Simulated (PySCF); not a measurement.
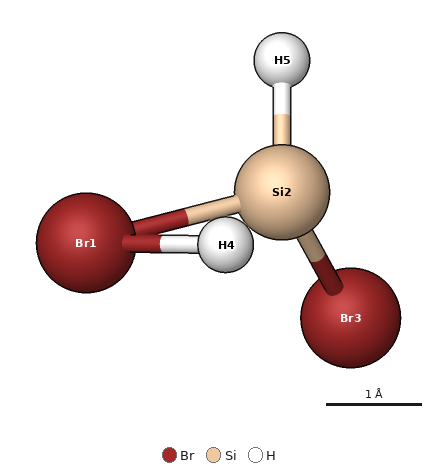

**Figure 1.** The starting structure (ball-and-stick view, seen at a tilt; atoms are numbered from 1 in the order of the input). Bond lengths as drawn: Br–H 1.77 Å, Br–Si 2.21 Å and H–Si 1.48 Å.

# Run report: SiH$_{2}$Br$_{2}$, saddle-point search (part 1 of 4)

System: SiH$_{2}$Br$_{2}$.
Method: BP86/MINAO, RKS, dispersion D4 (PySCF 2.14.0).

The run did not end well. Figures and captions count atoms from 1; the log counts them from 0 in places.

### Input (job.py)
```python
# Br[SiH2]Br
from pyscf import gto, dft
from pyscf import df
from pyscf.geomopt.geometric_solver import kernel as optimise

mol = gto.M(
    atom='input.xyz',
    max_memory=1860,
    verbose=3,
    basis='minao',
    charge=0,
    spin=0,
)

calc0 = dft.RKS(mol)
calc0.xc = 'bp86'
calc0 = calc0.density_fit(auxbasis=df.aug_etb(mol, beta=2.0))
calc0.disp = 'd4'
converged, mol_eq = optimise(calc0, maxsteps=60, transition=True, hessian=True)
print('converged:', converged)
print(mol_eq.tostring())

calc0.reset(mol_eq)
mol = mol_eq
calc0.kernel()
e_final = calc0.e_tot
print('Final energy', e_final)
```

### File input.xyz
```
5

Br    -1.672690    -1.239290     0.362310
Si     0.158230    -0.046290     0.054680
Br    -0.295570     1.814160    -1.042010
H     -0.204471    -1.680262    -0.525001
H      0.706590     0.314640     1.376730
```

Run on 1 thread of Intel Xeon @ 2.50GHz (Skylake/Cascade Lake), 189 GiB of memory available, shared host.

Launched with:
```bash
OMP_NUM_THREADS=1 python job.py
```

### The program's output
```
converged SCF energy = -5439.44828683505

WARN: DFTD4 does not support analytical Hessian, using finite difference.

WARN: Mole.unit (angstrom) is changed to Bohr

#|     Arguments passed to driver run_optimizer():      |#
customengine              <pyscf.geomopt.geometric_solver.PySCFEngine object>
maxiter                   60
transition                True
----------------------------------------------------------
 Transition state optimization requested.
Custom engine selected.
Requested bond order-based connectivity but it is not available in the current engine
Bonds will be generated from interatomic distances less than 1.20 times sum of covalent radii
15 internal coordinates being used (instead of 15 Cartesians)
Internal coordinate system (atoms numbered from 1):
Distance 1-2
Distance 1-4
Distance 2-3
Distance 2-5
Angle 2-1-4
Angle 1-2-3
Angle 1-2-5
Angle 3-2-5
Dihedral 4-1-2-3
Dihedral 4-1-2-5
Translation-X 1-5
Translation-Y 1-5
Translation-Z 1-5
Rotation-A 1-5
Rotation-B 1-5
Rotation-C 1-5
<class 'geometric.internal.Distance'> : 4
<class 'geometric.internal.Angle'> : 4
<class 'geometric.internal.Dihedral'> : 2
<class 'geometric.internal.TranslationX'> : 1
<class 'geometric.internal.TranslationY'> : 1
<class 'geometric.internal.TranslationZ'> : 1
<class 'geometric.internal.RotationA'> : 1
<class 'geometric.internal.RotationB'> : 1
<class 'geometric.internal.RotationC'> : 1
> ===== Optimization Info: ====
> Job type: Transition state optimization
> Maximum number of optimization cycles: 60
> Initial / maximum trust radius (Angstrom): 0.010 / 0.030
> Convergence Criteria:
> Will converge when all 5 criteria are reached:
>  |Delta-E| < 1.00e-06
>  RMS-Grad  < 3.00e-04
>  Max-Grad  < 4.50e-04
>  RMS-Disp  < 1.20e-03
>  Max-Disp  < 1.80e-03
> === End Optimization Info ===

Geometry optimization cycle 1
Cartesian coordinates (Angstrom)
 Atom        New coordinates             dX        dY        dZ
  Br  -1.672690  -1.239290   0.362310    0.000000  0.000000  0.000000
  Si   0.158230  -0.046290   0.054680    0.000000  0.000000  0.000000
  Br  -0.295570   1.814160  -1.042010    0.000000  0.000000  0.000000
   H  -0.204471  -1.680262  -0.525001    0.000000  0.000000  0.000000
   H   0.706590   0.314640   1.376730    0.000000  0.000000 -0.000000

WARN: Mole.unit (angstrom) is changed to Bohr

converged SCF energy = -5439.44828683499
--------------- DFRKS_Scanner gradients ---------------
         x                y                z
0 Br     0.1617266086     0.0533773411    -0.0530864471
1 Si    -0.1026758588     0.0281023107     0.0419400056
2 Br     0.0170727197    -0.0714683230     0.0398255883
3 H    -0.0565767965     0.0054428894     0.0279262241
4 H    -0.0195301455    -0.0154599018    -0.0565461215
----------------------------------------------
cycle 1: E = -5439.44828683  dE = -5439.45  norm(grad) = 0.244392
>> Using Hessian data provided via params...
>> Initial Cartesian Hessian Eigenvalues
Hessian Eigenvalues:  -1.146e-01 -5.844e-02 -8.745e-03 -3.476e-03 -1.501e-03  4.268e-02  6.957e-02
 2.280e-01  4.493e-01  1.747e+01  1.749e+01  1.750e+01    .....    1.752e+01  1.777e+01  1.786e+01

== Summary of harmonic free energy analysis ==
Note: Rotational symmetry is set to 1 regardless of true symmetry
3 Imaginary Frequencies (cm^-1): 719.783i 399.503i 249.442i
Note: Free energy does not include contribution from imaginary mode(s)

Free energy contributions calculated at @ 300.00 K:
Zero-point vibrational energy:                                   13.8441 kcal/mol
H   (Trans + Rot + Vib = Tot):   1.4904 +   0.8942 +   0.1178 =   2.5024 kcal/mol
S   (Trans + Rot + Vib = Tot):  41.6867 +  27.9418 +   0.5014 =  70.1299 cal/mol/K
TS  (Trans + Rot + Vib = Tot):  12.5060 +   8.3825 +   0.1504 =  21.0390 kcal/mol

Ground State Electronic Energy    : E0                        = -5439.44828683 au (  -3413305.3337 kcal/mol)
Free Energy Correction (Harmonic) : ZPVE + [H-TS]_T,R,V       =    -0.00747800 au (        -4.6925 kcal/mol)
Gibbs Free Energy (Harmonic)      : E0 + ZPVE + [H-TS]_T,R,V  = -5439.45576484 au (  -3413310.0262 kcal/mol)

Step    0 : Gradient = 1.093e-01/1.784e-01 (rms/max) Energy = -5439.4482868350
Hessian Eigenvalues:  -1.949e-01 -4.769e-02  1.519e-02  3.542e-02  5.742e-02  6.751e-02  1.162e-01
 2.361e-01  6.599e-01  3.205e+01  4.047e+01  5.365e+01    .....    6.029e+01  7.246e+01  8.836e+01

Geometry optimization cycle 2
Cartesian coordinates (Angstrom)
 Atom        New coordinates             dX        dY        dZ
  Br  -1.673824  -1.239930   0.362525   -0.001134 -0.000640  0.000215
  Si   0.166017  -0.039655   0.072619    0.007787  0.006635  0.017939
  Br  -0.295613   1.814898  -1.042570   -0.000043  0.000738 -0.000560
   H  -0.190908  -1.669352  -0.519968    0.013563  0.010910  0.005033
   H   0.716707   0.321759   1.399349    0.010117  0.007119  0.022619
converged SCF energy = -5439.45262490248
--------------- DFRKS_Scanner gradients ---------------
         x                y                z
0 Br     0.1569179645     0.0516079729    -0.0507247862
1 Si    -0.0989944460     0.0277157124     0.0398261541
2 Br     0.0164900686    -0.0688357659     0.0386768097
3 H    -0.0559744526     0.0046408917     0.0268750464
4 H    -0.0184185023    -0.0151230803    -0.0546006426
----------------------------------------------
cycle 2: E = -5439.4526249  dE = -0.00433807  norm(grad) = 0.236529
Step    1 : Displace = 1.041e-02/1.462e-02 (rms/max) Trust = 1.000e-02 (=) Grad = 1.058e-01/1.728e-01 (rms/max) E (change) = -5439.4526249025 (-4.338e-03) Quality = 0.994
Hessian Eigenvalues:  -1.208e-01 -3.106e-02  1.453e-02  3.788e-02  6.125e-02  1.023e-01  1.340e-01
 2.237e-01  6.621e-01  3.198e+01  4.046e+01  5.365e+01    .....    6.029e+01  7.246e+01  8.836e+01

Geometry optimization cycle 3
Cartesian coordinates (Angstrom)
 Atom        New coordinates             dX        dY        dZ
  Br  -1.676182  -1.241479   0.362878   -0.002358 -0.001549  0.000353
  Si   0.161204  -0.028352   0.093883   -0.004812  0.011304  0.021264
  Br  -0.295513   1.816397  -1.043780    0.000100  0.001499 -0.001210
   H  -0.166904  -1.644552  -0.516870    0.024004  0.024800  0.003098
   H   0.724299   0.330634   1.423256    0.007592  0.008876  0.023906
converged SCF energy = -5439.45589838278
--------------- DFRKS_Scanner gradients ---------------
         x                y                z
0 Br     0.1544924244     0.0514419838    -0.0490108341
1 Si    -0.0962366691     0.0266531896     0.0360897496
2 Br     0.0158737773    -0.0674563432     0.0385052471
3 H    -0.0564968591     0.0038123958     0.0263828440
4 H    -0.0176083407    -0.0144329148    -0.0519303856
----------------------------------------------
cycle 3: E = -5439.45589838  dE = -0.00327348  norm(grad) = 0.231502
Step    2 : Displace = 1.472e-02/1.833e-02 (rms/max) Trust = 1.414e-02 (+) Grad = 1.035e-01/1.700e-01 (rms/max) E (change) = -5439.4558983828 (-3.273e-03) Quality = 0.986
Hessian Eigenvalues:  -5.359e-02 -3.101e-02  1.222e-02  3.180e-02  6.093e-02  9.460e-02  1.104e-01
 2.262e-01  6.622e-01  3.190e+01  4.045e+01  5.365e+01    .....    6.029e+01  7.246e+01  8.836e+01

Geometry optimization cycle 4
Cartesian coordinates (Angstrom)
 Atom        New coordinates             dX        dY        dZ
  Br  -1.679928  -1.244474   0.363570   -0.003746 -0.002994  0.000692
  Si   0.150745  -0.004244   0.135093   -0.010459  0.024108  0.041210
  Br  -0.294620   1.818711  -1.045755    0.000893  0.002313 -0.001974
   H  -0.147041  -1.610411  -0.503409    0.019864  0.034141  0.013461
   H   0.725271   0.352941   1.465913    0.000972  0.022306  0.042657
converged SCF energy = -5439.45803032131
--------------- DFRKS_Scanner gradients ---------------
         x                y                z
0 Br     0.1524113892     0.0515699219    -0.0466835019
1 Si    -0.0934671146     0.0262661771     0.0324855234
2 Br     0.0153124301    -0.0659164654     0.0385811852
3 H    -0.0578776948     0.0023536824     0.0256202789
4 H    -0.0163414856    -0.0142366655    -0.0500011883
----------------------------------------------
cycle 4: E = -5439.45803032  dE = -0.00213194  norm(grad) = 0.227154
Step    3 : Displace = 2.015e-02/2.346e-02 (rms/max) Trust = 2.000e-02 (+) Grad = 1.016e-01/1.675e-01 (rms/max) E (change) = -5439.4580303213 (-2.132e-03) Quality = 0.986
Hessian Eigenvalues:  -3.719e-02 -2.688e-03  1.661e-03  2.369e-02  6.037e-02  9.076e-02  1.069e-01
 2.241e-01  6.634e-01  3.187e+01  4.045e+01  5.365e+01    .....    6.029e+01  7.246e+01  8.836e+01

Geometry optimization cycle 5
Cartesian coordinates (Angstrom)
 Atom        New coordinates             dX        dY        dZ
  Br  -1.680330  -1.244025   0.363592   -0.000402  0.000449  0.000022
  Si   0.199596  -0.013529   0.128213    0.048851 -0.009285 -0.006880
  Br  -0.295284   1.818462  -1.046327   -0.000664 -0.000249 -0.000573
   H  -0.180524  -1.640644  -0.493717   -0.033483 -0.030233  0.009692
   H   0.728325   0.358279   1.486123    0.003054  0.005339  0.020210
converged SCF energy = -5439.46573027173
--------------- DFRKS_Scanner gradients ---------------
         x                y                z
0 Br     0.1396872415     0.0443777099    -0.0434296380
1 Si    -0.0891024378     0.0273508366     0.0314863621
2 Br     0.0153775371    -0.0613530996     0.0349723992
3 H    -0.0531710731     0.0036747906     0.0238774700
4 H    -0.0127896507    -0.0140286123    -0.0468955370
----------------------------------------------
cycle 5: E = -5439.46573027  dE = -0.00769995  norm(grad) = 0.210335
Step    4 : Displace = 2.915e-02/4.575e-02 (rms/max) Trust = 2.828e-02 (+) Grad = 9.406e-02/1.529e-01 (rms/max) E (change) = -5439.4657302717 (-7.700e-03) Quality = 0.964
Hessian Eigenvalues:  -7.797e-02  3.151e-04  2.157e-02  5.548e-02  6.273e-02  1.017e-01  1.411e-01
 2.228e-01  6.634e-01  3.190e+01  4.045e+01  5.365e+01    .....    6.029e+01  7.246e+01  8.836e+01

Geometry optimization cycle 6
Cartesian coordinates (Angstrom)
 Atom        New coordinates             dX        dY        dZ
  Br  -1.681026  -1.243281   0.364041   -0.000696  0.000744  0.000449
  Si   0.243400  -0.019505   0.125414    0.043804 -0.005976 -0.002800
  Br  -0.296122   1.816869  -1.046877   -0.000838 -0.001593 -0.000549
   H  -0.224940  -1.670312  -0.483827   -0.044416 -0.029668  0.009890
   H   0.728289   0.366216   1.508844   -0.000036  0.007937  0.022721
converged SCF energy = -5439.47120425549
--------------- DFRKS_Scanner gradients ---------------
         x                y                z
0 Br     0.1301572415     0.0391130011    -0.0409859278
1 Si    -0.0873432848     0.0277787972     0.0300129541
2 Br     0.0155566375    -0.0578358322     0.0320167266
3 H    -0.0491443377     0.0048529208     0.0225374549
4 H    -0.0092463298    -0.0139094632    -0.0435780706
----------------------------------------------
cycle 6: E = -5439.47120426  dE = -0.00547398  norm(grad) = 0.197961
Step    5 : Displace = 3.017e-02/4.410e-02 (rms/max) Trust = 3.000e-02 (+) Grad = 8.853e-02/1.420e-01 (rms/max) E (change) = -5439.4712042555 (-5.474e-03) Quality = 0.985
Hessian Eigenvalues:  -5.487e-02  2.985e-04  2.152e-02  4.853e-02  6.165e-02  1.014e-01  1.232e-01
 2.226e-01  6.634e-01  3.188e+01  4.045e+01  5.365e+01    .....    6.029e+01  7.246e+01  8.836e+01

Geometry optimization cycle 7
Cartesian coordinates (Angstrom)
 Atom        New coordinates             dX        dY        dZ
  Br  -1.682179  -1.242342   0.364732   -0.001153  0.000939  0.000690
  Si   0.287373  -0.026090   0.120899    0.043973 -0.006585 -0.004515
  Br  -0.297322   1.814072  -1.047531   -0.001200 -0.002797 -0.000654
   H  -0.269721  -1.699215  -0.473947   -0.044781 -0.028903  0.009880
   H   0.725537   0.375310   1.528403   -0.002752  0.009094  0.019559
converged SCF energy = -5439.4766894262
--------------- DFRKS_Scanner gradients ---------------
         x                y                z
0 Br     0.1212809542     0.0345628886    -0.0386890415
1 Si    -0.0857329856     0.0273948403     0.0281374326
2 Br     0.0156411114    -0.0547066510     0.0293846470
3 H    -0.0450284285     0.0065629708     0.0215221102
4 H    -0.0061838195    -0.0138377520    -0.0403699118
----------------------------------------------
cycle 7: E = -5439.47668943  dE = -0.00548517  norm(grad) = 0.186513
Step    6 : Displace = 3.005e-02/4.515e-02 (rms/max) Trust = 3.000e-02 (=) Grad = 8.341e-02/1.319e-01 (rms/max) E (change) = -5439.4766894262 (-5.485e-03) Quality = 0.984
Hessian Eigenvalues:  -5.699e-02  2.937e-04  2.156e-02  4.865e-02  6.231e-02  1.010e-01  1.189e-01
 2.227e-01  6.642e-01  3.186e+01  4.045e+01  5.365e+01    .....    6.029e+01  7.246e+01  8.835e+01

Geometry optimization cycle 8
Cartesian coordinates (Angstrom)
 Atom        New coordinates             dX        dY        dZ
  Br  -1.683838  -1.241401   0.365680   -0.001659  0.000941  0.000949
  Si   0.331355  -0.032170   0.117600    0.043982 -0.006080 -0.003299
  Br  -0.298826   1.810046  -1.048382   -0.001504 -0.004026 -0.000851
   H  -0.314814  -1.729901  -0.464970   -0.045094 -0.030687  0.008977
   H   0.722940   0.386466   1.546829   -0.002597  0.011156  0.018426
converged SCF energy = -5439.48231608731
--------------- DFRKS_Scanner gradients ---------------
         x                y                z
0 Br     0.1126576145     0.0305103009    -0.0364003823
1 Si    -0.0838417734     0.0266707486     0.0260834598
2 Br     0.0155623789    -0.0517076883     0.0269629585
3 H    -0.0408283132     0.0083022110     0.0205687686
4 H    -0.0035661206    -0.0138176006    -0.0372512485
----------------------------------------------
cycle 8: E = -5439.48231609  dE = -0.00562666  norm(grad) = 0.175391
Step    7 : Displace = 3.037e-02/4.518e-02 (rms/max) Trust = 3.000e-02 (=) Grad = 7.844e-02/1.223e-01 (rms/max) E (change) = -5439.4823160873 (-5.627e-03) Quality = 0.988
Hessian Eigenvalues:  -5.774e-02  2.911e-04  2.160e-02  4.870e-02  6.314e-02  1.002e-01  1.154e-01
 2.226e-01  6.653e-01  3.184e+01  4.045e+01  5.364e+01    .....    6.029e+01  7.246e+01  8.835e+01

Geometry optimization cycle 9
Cartesian coordinates (Angstrom)
 Atom        New coordinates             dX        dY        dZ
  Br  -1.685859  -1.240611   0.366830   -0.002021  0.000790  0.001150
  Si   0.374695  -0.037441   0.115755    0.043340 -0.005271 -0.001845
  Br  -0.300569   1.804815  -1.049422   -0.001743 -0.005230 -0.001041
   H  -0.360590  -1.763039  -0.457334   -0.045775 -0.033138  0.007636
   H   0.720754   0.400062   1.564176   -0.002186  0.013596  0.017347
converged SCF energy = -5439.48793976356
--------------- DFRKS_Scanner gradients ---------------
         x                y                z
0 Br     0.1043641535     0.0268023682    -0.0342343827
1 Si    -0.0815442484     0.0258101529     0.0237938970
2 Br     0.0153465553    -0.0488987542     0.0248155230
3 H    -0.0367858195     0.0100362354     0.0197665544
4 H    -0.0013865948    -0.0138031571    -0.0341935783
----------------------------------------------
cycle 9: E = -5439.48793976  dE = -0.00562368  norm(grad) = 0.164659
Step    8 : Displace = 3.083e-02/4.473e-02 (rms/max) Trust = 3.000e-02 (=) Grad = 7.364e-02/1.131e-01 (rms/max) E (change) = -5439.4879397636 (-5.624e-03) Quality = 0.992
Hessian Eigenvalues:  -5.587e-02  2.935e-04  2.165e-02  4.860e-02  6.402e-02  9.871e-02  1.131e-01
 2.226e-01  6.667e-01  3.183e+01  4.045e+01  5.364e+01    .....    6.029e+01  7.246e+01  8.835e+01

Geometry optimization cycle 10
Cartesian coordinates (Angstrom)
 Atom        New coordinates             dX        dY        dZ
  Br  -1.688079  -1.240200   0.368102   -0.002220  0.000411  0.001272
  Si   0.416415  -0.041772   0.115658    0.041721 -0.004331 -0.000097
  Br  -0.302445   1.798513  -1.050659   -0.001876 -0.006302 -0.001237
   H  -0.407462  -1.798797  -0.451312   -0.046872 -0.035758  0.006023
   H   0.719143   0.416050   1.580374   -0.001611  0.015987  0.016198
converged SCF energy = -5439.49334209359
--------------- DFRKS_Scanner gradients ---------------
         x                y                z
0 Br     0.0966185235     0.0232745784    -0.0323680946
1 Si    -0.0788048786     0.0248945105     0.0213413709
2 Br     0.0150168589    -0.0462931030     0.0229566522
3 H    -0.0331893857     0.0118406251     0.0192720512
4 H     0.0003644673    -0.0137714472    -0.0312601483
```

Timing: the PySCF run behind this (5 atoms in its input) was stopped at its time limit after 15 min of wall time on one thread of Intel Xeon at 2.5 GHz (Skylake/Cascade Lake). The machine was shared with other jobs.
